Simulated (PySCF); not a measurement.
## C3H5S (charge +1): geometry relaxation

The run: geometry relaxation of C3H5S, charge +1, SMILES CC1=[S+]C1. Method and program: PBE0-D3(BJ)/def2-SVP geometry optimisation, gas phase (PySCF 2.14.0).

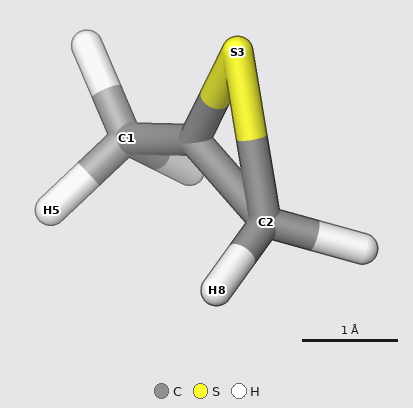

**Figure 1.** The structure as given in the input (stick view, seen at a tilt; atoms are numbered from 1 in the order of the input). Bond lengths as drawn: C–C 1.43 to 1.45 Å, C–H 1.08 to 1.10 Å and C–S 1.64 to 1.85 Å.

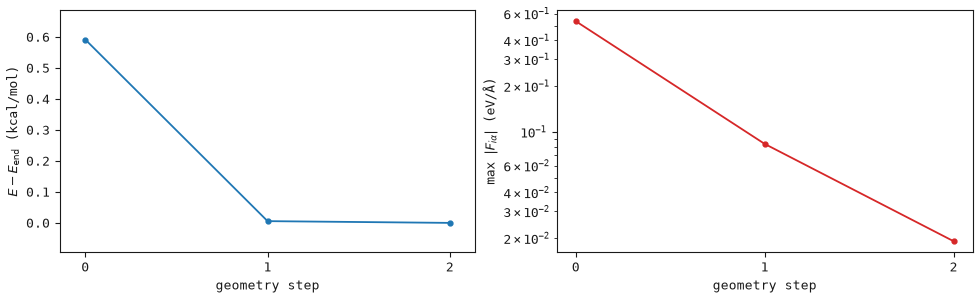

**Figure 2.** Progress of the relaxation, step by step (steps are counted from 0).

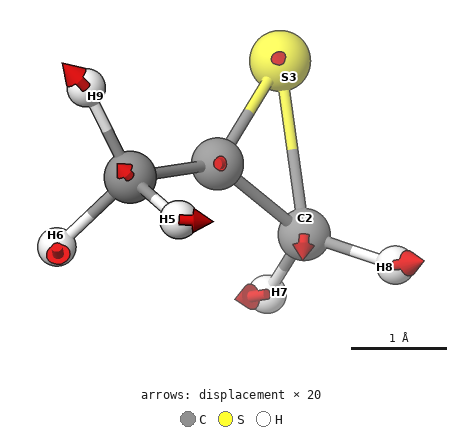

**Figure 3.** The starting structure with the displacements as red arrows, magnified 20 times (ball-and-stick view, seen at a tilt). The two geometries are laid on each other by the best rigid fit. Over 2 geometry steps the energy falls by 0.59 kcal/mol. Largest force component: 0.54 eV/Å at the start, 0.019 eV/Å at the end. The atom that moves furthest after the best rigid fit is H7 (0.024 Å). By element the largest moves are H 0.024 Å, C 0.015 Å, S 0.008 Å. Among the contacts that change: C2–S3 1.854 → 1.872 Å, C1–C4 1.429 → 1.445 Å, C2–H7 1.085 → 1.099 Å, C1–H5 1.097 → 1.108 Å. Among the angles that change: H7–C2–H8 114.1° → 116.3°. (Atoms are counted from 1 in the order of the input.)

These pictures come from the run below.

**Input**
```
{"job": {"xc": "PBE0", "basis": "def2-SVP", "d3": "d3bj", "grid": 1, "kind": "geom"}, "charge": 1, "multiplicity": 1}
C      1.271565    -0.884075    -0.685774
C     -0.777468     0.913941    -0.490909
S     -0.060056     0.873580     1.218322
C      0.354048     0.070575    -0.147091
H      1.798645    -0.447691    -1.543480
H      0.716491    -1.728007    -1.114626
H     -1.761328     0.474612    -0.616295
H     -0.621184     1.821969    -1.063385
H      1.988987    -1.244363     0.049031
```

The first line tells a small driver script what to run in PySCF; the rest is the geometry in Å.

Launch command:
```bash
OMP_NUM_THREADS=1 python <driver script> task.json out
```

**The program's output**
```
step   0  E = -514.69729818  max force = 0.010404
step   1  E = -514.69823208  max force = 0.001622
step   2  E = -514.69824107  max force = 0.000371
optimisation converged
```

**Trajectory as extended XYZ (Å, eV, eV/Å), 3 frames, from step=0 to step=2**
```
9
Properties=species:S:1:pos:R:3:forces:R:3 step=0 energy=-14005.62686
C     1.2716   -0.8841   -0.6858    0.3498  -0.2495   0.1491
C    -0.7775    0.9139   -0.4909    0.2171  -0.1937  -0.0216
S    -0.0601    0.8736    1.2183    0.1815  -0.1621  -0.0386
C     0.3540    0.0706   -0.1471   -0.5259   0.5350   0.2739
H     1.7987   -0.4477   -1.5435    0.0974   0.2324  -0.2767
H     0.7165   -1.7280   -1.1146   -0.2748  -0.2139  -0.1258
H    -1.7613    0.4746   -0.6163   -0.4461  -0.2994   0.0419
H    -0.6212    1.8220   -1.0634    0.1941   0.4587  -0.2086
H     1.9890   -1.2444    0.0490    0.2070  -0.1075   0.2063
9
Properties=species:S:1:pos:R:3:forces:R:3 step=1 energy=-14005.65228
C     1.2812   -0.8916   -0.6757   -0.0385   0.0097  -0.0617
C    -0.7812    0.9115   -0.5088   -0.0834   0.0439  -0.0721
S    -0.0542    0.8761    1.2136    0.0046   0.0070   0.0344
C     0.3470    0.0765   -0.1484    0.0727  -0.0441   0.0419
H     1.7983   -0.4345   -1.5426   -0.0085  -0.0129   0.0086
H     0.7011   -1.7317   -1.1066    0.0131   0.0128   0.0001
H    -1.7771    0.4569   -0.6133    0.0320   0.0182   0.0031
H    -0.6080    1.8368   -1.0775   -0.0079  -0.0318   0.0160
H     2.0020   -1.2522    0.0660    0.0159  -0.0027   0.0297
9
Properties=species:S:1:pos:R:3:forces:R:3 step=2 energy=-14005.65252
C     1.2814   -0.8912   -0.6735    0.0045  -0.0007   0.0120
C    -0.7818    0.9098   -0.5128    0.0031  -0.0014   0.0010
S    -0.0563    0.8823    1.2125    0.0023   0.0010   0.0091
C     0.3484    0.0772   -0.1450   -0.0061  -0.0008  -0.0191
H     1.7981   -0.4351   -1.5406   -0.0005   0.0000   0.0013
H     0.7019   -1.7310   -1.1043    0.0007   0.0009   0.0013
H    -1.7761    0.4540   -0.6158    0.0006   0.0011   0.0010
H    -0.6084    1.8321   -1.0840   -0.0013  -0.0013  -0.0006
H     2.0028   -1.2510    0.0696   -0.0033   0.0012  -0.0059
```

**Key numbers**

| quantity | value |
| --- | --- |
| outcome | converged |
| total energy | −514.698241 hartree |
| point group | Cs |
| hardware | 1 CPU thread, shared host |
| wall time | 4.8 s |
| peak memory | 0.59 GiB |

Hardware: one thread of Arm Neoverse V2. The machine was shared with other jobs.
